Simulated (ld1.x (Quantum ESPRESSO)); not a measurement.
# A PAW potential for F, from input to tests

Aim: build the potential from the settings below, then test how well it stands in for the atom: other configurations, scattering, ghost states and the plane-wave cutoff that it needs.

Method: ld1.x (Quantum ESPRESSO) 7.5, PBE, scalar-relativistic.

**1. The atom and the settings**

Typed settings, in words:

```json
{
 "element": "fluorine (F, Z = 9)",
 "type": "PAW",
 "frozen core": "[He]",
 "valence charge": "7",
 "reference configuration": "2s2 2p5",
 "partial waves": "2s (bound): rcut 0.55, rcutus 0.70 bohr; 2s channel at -0.95 Ry: rcut 0.55, rcutus 0.70 bohr; 2p (bound): rcut 0.75, rcutus 0.85 bohr; 2p channel at 0.55 Ry: rcut 0.75, rcutus 0.85 bohr; 3d channel at 0.45 Ry: rcut 0.55, rcutus 0.65 bohr",
 "local potential": "all-electron potential smoothed inside 0.65 bohr (lloc = -2)",
 "core correction": "Bessel-smoothed model core inside 0.65 bohr",
 "augmentation charge": "PSQ, inside the norm-conserving radii"
}
```

An earlier all-electron run gives the scale for the radii.

All-electron outer shells of the reference configuration (PBE, scalar-relativistic, ld1.x):

```
shell  level (eV)  outermost node (bohr)  outermost maximum (bohr)
   1s     -663.37                      –                      0.11
   2s      -29.90                   0.24                      0.76
   2p      -11.11                      –                      0.71
```

**2. Generating the potential**

Contents of F.in:

```
 &input
   title='F', zed=9., rel=1, dft='PBE', iswitch=3,
   config='[He] 2s2 2p5 3d-2',
   nld=3, rlderiv=0.95, eminld=-4.0, emaxld=5.0, deld=0.02
 /
 &inputp
   pseudotype=3, lpaw=.true., tm=.true., lloc=-2, rcloc=0.65,
   nlcc=.true., new_core_ps=.true., rcore=0.65,
   which_augfun='PSQ', rmatch_augfun_nc=.true.,
   file_pseudopw='F.UPF', file_wfcaegen='ae.wfc', file_wfcncgen='nc.wfc', file_beta='beta', file_chi='chi', file_wfcusgen='us.wfc'
 /
5
2S  1  0   2.00   0.00  0.55  0.70  0.0
2S  1  0   0.00  -0.95  0.55  0.70  0.0
2P  2  1   5.00   0.00  0.75  0.85  0.0
2P  2  1   0.00   0.55  0.75  0.85  0.0
3D  3  2  -2.00   0.45  0.55  0.65  0.0
 &test
   configts(1)='2s2 2p5'
 /
```

Started as:

```console
$ ld1.x < F.in > F.out
```

What the program wrote to F.out (without the banner and most projector matrices):

```text
     Program LD1 v.7.5

     !!!!!!!!!!!!!!!!!!! WARNING !!!!!!!!!!!!!!!!!!!!!!!
     Message from routine ld1_readin:
     US requires at least two energies per channel 3D
     !!!!!!!!!!!!!!!!!!!!!!!!!!!!!!!!!!!!!!!!!!!!!!!!!!!
     --------------------------- All-electron run ----------------------------

     F
     scalar relativistic calculation

     atomic number is  9.00
     dft =PBE   lsd =0 sic =0 latt =0  beta=0.20 tr2=1.0E-14
     Exchange-correlation= PBE
                           (   1   4   3   4   0   0   0)
     mesh =1105 r(mesh) =  99.76081 a.u. xmin = -7.00 dx = 0.01250
     1 Ry =  13.60569312 eV, c = 137.03599908

     n l     nl                  e(Ry)          e(Ha)          e(eV)
     1 0     1S 1( 2.00)       -48.7570       -24.3785      -663.3734
     2 0     2S 1( 2.00)        -2.1976        -1.0988       -29.8996
     2 1     2P 1( 5.00)        -0.8167        -0.4083       -11.1117

     final scf error:  6.3E-15 reached in  26 iterations

     Etot =    -199.489330 Ry,     -99.744665 Ha,   -2714.190600 eV

     Ekin =     199.322998 Ry,      99.661499 Ha,    2711.927538 eV
     Encl =    -477.724055 Ry,    -238.862027 Ha,   -6499.766885 eV
     Eh   =      99.339620 Ry,      49.669810 Ha,    1351.584389 eV
     Exc  =     -20.427893 Ry,     -10.213946 Ha,    -277.935642 eV

     normalization and overlap integrals

     s(1S/1S) =  1.000000  <r> =   0.1763  <r2> =    0.0420  r(max) =   0.1139
     s(2S/2S) =  1.000000  <r> =   1.0034  <r2> =    1.2282  r(max) =   0.7617
     s(2P/2P) =  1.000000  <r> =   1.1050  <r2> =    1.6384  r(max) =   0.7066

     ------------------------ End of All-electron run ------------------------

     --------------------- Generating PAW atomic setup --------------------

      Generating local potential from pseudized AE potential:
      Matching radius rcloc =   0.6500
      Enforcing V''(0)=0 (lloc=-2)

      Local pseudo, rcloc= 0.656 Estimated cut-off energy=    69.04 Ry

      Computing core charge for nlcc:

       r > 0.66 : true rho core
      Core charge pseudized with two Bessel functions
      Integrated core pseudo-charge :   0.15
      Wfc-us  2S rcutus= 0.707  Estimated cut-off energy=    87.37 Ry
      Wfc-us  2S rcutus= 0.707  Estimated cut-off energy=    89.34 Ry
      Wfc-us  2P rcutus= 0.842  Estimated cut-off energy=   107.07 Ry
      Wfc-us  2P rcutus= 0.842  Estimated cut-off energy=   111.04 Ry
      Wfc-us  3D rcutus= 0.656  Estimated cut-off energy=   235.86 Ry

     Required augmentation: PSQ   radius:    0.850000

     Q pseudized with Bessel functions
     Expected ecutrho=    1313.2483 due to l1=  2   l2=  2

     Estimated PAW energy =  -59.076592 Ryd

     The PAW screened D coefficients
     2.11604     2.03933     0.00000     0.00000     0.00000
     2.03933     1.96523     0.00000     0.00000     0.00000
     0.00000     0.00000    -1.03298    -0.83292     0.00000
     0.00000     0.00000    -0.83292    -0.66795     0.00000
     0.00000     0.00000     0.00000     0.00000    -0.30297

     The PAW descreened D coefficients (US)
     1.60257     1.53089     0.00000     0.00000     0.00000
     1.53089     1.46213     0.00000     0.00000     0.00000
     0.00000     0.00000    -0.23383    -0.14906     0.00000
     0.00000     0.00000    -0.14906    -0.08337     0.00000
     0.00000     0.00000     0.00000     0.00000    -0.34982

     ------------------- End of pseudopotential generation -------------------

     [... the all-electron block is printed once more ...]


     Computing logarithmic derivative in   0.94795
     Computing logarithmic derivative in   0.94795
     Computing the partial wave expansion
     R is outside the sphere for l=    0 j= 0.00
     R is outside the sphere for l=    0 j= 0.00
     R is outside the sphere for l=    1 j= 0.00
     R is outside the sphere for l=    1 j= 0.00
     R is outside the sphere for l=    2 j= 0.00

     ---------------------- Testing the pseudopotential ----------------------

     F
     scalar relativistic calculation

     atomic number is  9.00   valence charge is  7.00
     dft = SLA  PW   PBX  PBC   lsd =0 sic =0 latt =0  beta=0.20 tr2=1.0E-14
     mesh =1105 r(mesh) =  99.76081 xmin = -7.00 dx = 0.01250

     n l     nl             e AE (Ry)        e PS (Ry)    De AE-PS (Ry)
     1 0     2S   1( 2.00)       -2.19758       -2.19764        0.00006
     2 1     2P   1( 5.00)       -0.81670       -0.81671        0.00002

     eps = 1.1E-15  iter =  4

     Etot =    -199.489330 Ry,     -99.744665 Ha,   -2714.190600 eV
     Etotps =   -59.076814 Ry,     -29.538407 Ha,    -803.781006 eV

     Ekin =      50.391444 Ry,      25.195722 Ha,     685.610526 eV
     Encl =    -131.495715 Ry,     -65.747857 Ha,   -1789.090343 eV
     Ehrt =      42.455348 Ry,      21.227674 Ha,     577.634439 eV
     Ecxc =     -20.427892 Ry,     -10.213946 Ha,    -277.935628 eV
     (Ecc =      -0.180931 Ry,      -0.090466 Ha,      -2.461694 eV)

     ---------------------- End of pseudopotential test ----------------------
```

Wall time 1.3 s (1 thread of Neoverse-V1, shared host). (Generation and the later configuration tests together.)

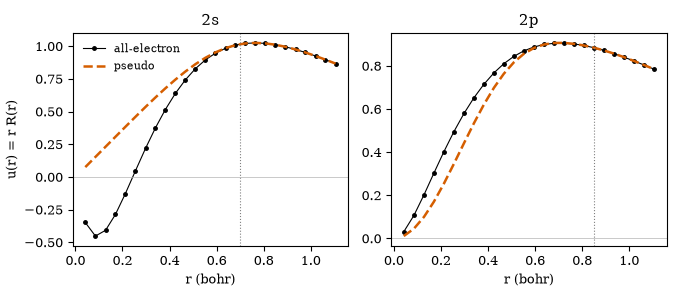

All-electron and pseudo partial waves (2s, 2p), with the matching radii dotted. The curves join 26 sampled radii.

**3. Transferability test**

Contents of F.test.in:

```
 &input
   title='F', zed=9., rel=1, dft='PBE', iswitch=2,
   config='[He] 2s2 2p5 3d-2'
 /
 &test
   file_pseudo='F.UPF', nconf=8,
   configts(1)='2s2 2p5',
   configts(2)='2s2 2p4',
   configts(3)='2s2 2p3',
   configts(4)='2s2 2p2',
   configts(5)='2s2 2p1',
   configts(6)='2s2 2p5.3',
   configts(7)='2s1 2p6',
   configts(8)='2s1 2p5'
 /
```

Started as:

```console
$ ld1.x < F.test.in > F.test.out
```

F.test.out, the pseudopotential blocks:

```text
     ---------------------- Testing the pseudopotential ----------------------

     F
     scalar relativistic calculation

     atomic number is  9.00   valence charge is  7.00
     dft =SLA  PW   PBX  PBC   lsd =0 sic =0 latt =0  beta=0.20 tr2=1.0E-14
     mesh =1105 r(mesh) =  99.76081 xmin = -7.00 dx = 0.01250

     n l     nl             e AE (Ry)        e PS (Ry)    De AE-PS (Ry)
     1 0     2S   1( 2.00)       -2.19758       -2.19764        0.00006
     2 1     2P   1( 5.00)       -0.81670       -0.81671        0.00002

     eps = 1.1E-15  iter =  4

     Etot =    -199.489330 Ry,     -99.744665 Ha,   -2714.190600 eV
     Etotps =   -59.076814 Ry,     -29.538407 Ha,    -803.781006 eV

     Ekin =      50.391444 Ry,      25.195722 Ha,     685.610526 eV
     Encl =    -131.495715 Ry,     -65.747857 Ha,   -1789.090343 eV
     Ehrt =      42.455348 Ry,      21.227674 Ha,     577.634439 eV
     Ecxc =     -20.427892 Ry,     -10.213946 Ha,    -277.935628 eV
     (Ecc =      -0.180931 Ry,      -0.090466 Ha,      -2.461694 eV)

     ---------------------- End of pseudopotential test ----------------------

     ---------------------- Testing the pseudopotential ----------------------

     F
     [...]
     n l     nl             e AE (Ry)        e PS (Ry)    De AE-PS (Ry)
     1 0     2S   1( 2.00)       -3.48292       -3.48295        0.00003
     2 1     2P   1( 4.00)       -2.08065       -2.08064       -0.00002

     eps = 4.4E-15  iter =  9

     Etot =    -198.064175 Ry,     -99.032088 Ha,   -2694.800384 eV
     Etotps =   -57.651568 Ry,     -28.825784 Ha,    -784.389543 eV
     dEtot_ae =       1.425155 Ry
     dEtot_ps =       1.425246 Ry,   Delta E=      -0.000092 Ry

     [...]
     ---------------------- End of pseudopotential test ----------------------

     ---------------------- Testing the pseudopotential ----------------------

     F
     [...]
     n l     nl             e AE (Ry)        e PS (Ry)    De AE-PS (Ry)
     1 0     2S   1( 2.00)       -4.99731       -4.99737        0.00006
     2 1     2P   1( 3.00)       -3.60167       -3.60165       -0.00002

     eps = 8.1E-15  iter =  8

     Etot =    -195.242940 Ry,     -97.621470 Ha,   -2656.415526 eV
     Etotps =   -54.830230 Ry,     -27.415115 Ha,    -746.003287 eV
     dEtot_ae =       4.246390 Ry
     dEtot_ps =       4.246584 Ry,   Delta E=      -0.000194 Ry

     [...]
     ---------------------- End of pseudopotential test ----------------------

     ---------------------- Testing the pseudopotential ----------------------

     F
     [...]
     n l     nl             e AE (Ry)        e PS (Ry)    De AE-PS (Ry)
     1 0     2S   1( 2.00)       -6.70364       -6.70399        0.00036
     2 1     2P   1( 2.00)       -5.34782       -5.34795        0.00013

     eps = 1.9E-15  iter =  7

     Etot =    -190.786158 Ry,     -95.393079 Ha,   -2595.777923 eV
     Etotps =   -50.373244 Ry,     -25.186622 Ha,    -685.362904 eV
     dEtot_ae =       8.703171 Ry
     dEtot_ps =       8.703570 Ry,   Delta E=      -0.000399 Ry

     [...]
     ---------------------- End of pseudopotential test ----------------------

     ---------------------- Testing the pseudopotential ----------------------

     F
     [...]
     n l     nl             e AE (Ry)        e PS (Ry)    De AE-PS (Ry)
     1 0     2S   1( 2.00)       -8.57765       -8.57875        0.00111
     2 1     2P   1( 1.00)       -7.29740       -7.29772        0.00032

     eps = 4.7E-16  iter =  9

     Etot =    -184.479831 Ry,     -92.239915 Ha,   -2509.975963 eV
     Etotps =   -44.066466 Ry,     -22.033233 Ha,    -599.554807 eV
     dEtot_ae =      15.009499 Ry
     dEtot_ps =      15.010349 Ry,   Delta E=      -0.000850 Ry

     [...]
     ---------------------- End of pseudopotential test ----------------------

     ---------------------- Testing the pseudopotential ----------------------

     F
     [...]
     n l     nl             e AE (Ry)        e PS (Ry)    De AE-PS (Ry)
     1 0     2S   1( 2.00)       -1.86725       -1.86731        0.00006
     2 1     2P   1( 5.30)       -0.49676       -0.49678        0.00002

     eps = 7.2E-15  iter = 13

     Etot =    -199.685554 Ry,     -99.842777 Ha,   -2716.860368 eV
     Etotps =   -59.273063 Ry,     -29.636531 Ha,    -806.451102 eV
     dEtot_ae =      -0.196224 Ry
     dEtot_ps =      -0.196248 Ry,   Delta E=       0.000024 Ry

     [...]
     ---------------------- End of pseudopotential test ----------------------

     ---------------------- Testing the pseudopotential ----------------------

     F
     [...]
     n l     nl             e AE (Ry)        e PS (Ry)    De AE-PS (Ry)
     1 0     2S   1( 1.00)       -2.23280       -2.23292        0.00012
     2 1     2P   1( 6.00)       -0.84819       -0.84821        0.00002

     eps = 6.0E-15  iter = 16

     Etot =    -198.106554 Ry,     -99.053277 Ha,   -2695.376983 eV
     Etotps =   -57.693968 Ry,     -28.846984 Ha,    -784.966428 eV
     dEtot_ae =       1.382775 Ry
     dEtot_ps =       1.382846 Ry,   Delta E=      -0.000071 Ry

     [...]
     ---------------------- End of pseudopotential test ----------------------

     ---------------------- Testing the pseudopotential ----------------------

     F
     [...]
     n l     nl             e AE (Ry)        e PS (Ry)    De AE-PS (Ry)
     1 0     2S   1( 1.00)       -3.49542       -3.49553        0.00011
     2 1     2P   1( 5.00)       -2.08974       -2.08975        0.00001

     eps = 1.0E-15  iter =  9

     Etot =    -196.660171 Ry,     -98.330085 Ha,   -2675.697932 eV
     Etotps =   -56.247493 Ry,     -28.123747 Ha,    -765.286133 eV
     dEtot_ae =       2.829159 Ry
     dEtot_ps =       2.829321 Ry,   Delta E=      -0.000162 Ry

     [...]
     ---------------------- End of pseudopotential test ----------------------
```

Energies count from the reference configuration 2s2 2p5; the error is all-electron less pseudo.

| valence configuration | charge | ΔE all-electron (eV) | error AE − PS (meV) |
| --- | --- | --- | --- |
| 2s2 2p4 | +1 | 19.390 | -1.3 |
| 2s2 2p3 | +2 | 57.775 | -2.6 |
| 2s2 2p2 | +3 | 118.413 | -5.4 |
| 2s2 2p1 | +4 | 204.215 | -12 |
| 2s2 2p5.3 | -0.3 | -2.670 | +0.3 |
| 2s1 2p6 | 0 | 18.814 | -1.0 |
| 2s1 2p5 | +1 | 38.493 | -2.2 |

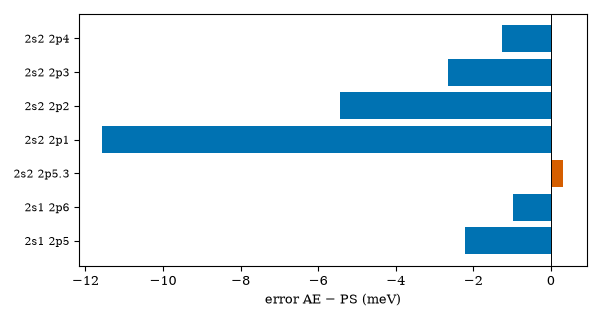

Error of the potential in each test configuration.

**4. Logarithmic derivatives**

Taken from the files of the generation run. The phase is arctan(r·u′/u) with u = r·R, unwrapped, with energies in Ry. A pole is an energy at which the radial function vanishes at the test radius. The pseudo phase is shifted by a multiple of π to meet the all-electron one at the reference energy. Levels narrower than the energy grid can be missing from the poles. The last column is the largest difference on the grid between −1 and +1 Ry.

```tsv
channel	radius (bohr)	reference (Ry)	poles AE	poles PS	window around the reference with phases within 0.05 rad (Ry)	largest difference near zero (rad)
s	0.95	-2.20	none	none	the whole range	0.000
p	0.95	-0.82	none	none	the whole range	0.000
d	0.95	0.45	none	none	the whole range	0.000
```

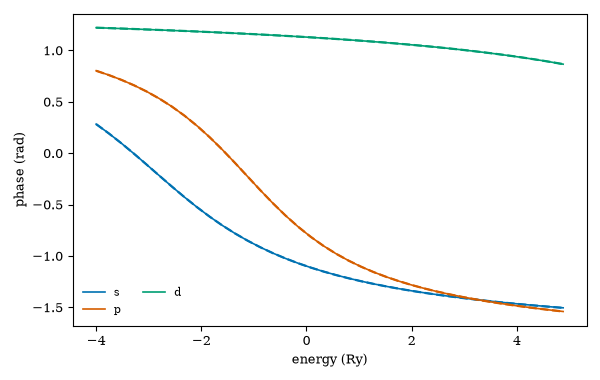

All-electron (solid) and pseudo (dashed) phases against energy.

**5. Outcome**

| quantity | value |
| --- | --- |
| cutoffs | not determined |
| bound ghosts | not determined |
| largest test error (AE − PS) | -12 meV, for 2s2 2p1 |
| largest phase difference near zero energy, channels read | 0.000 rad |
| density cutoff estimated by the generator | 1313 Ry |

**Reading.** The worst unpolarised test, 2s2 2p1, is off by 12 meV on 204.2 eV; by total energies transferability rates as good. Ghosts could not be judged. Near zero energy the phases of the channels with partial waves agree within 0.001 rad.
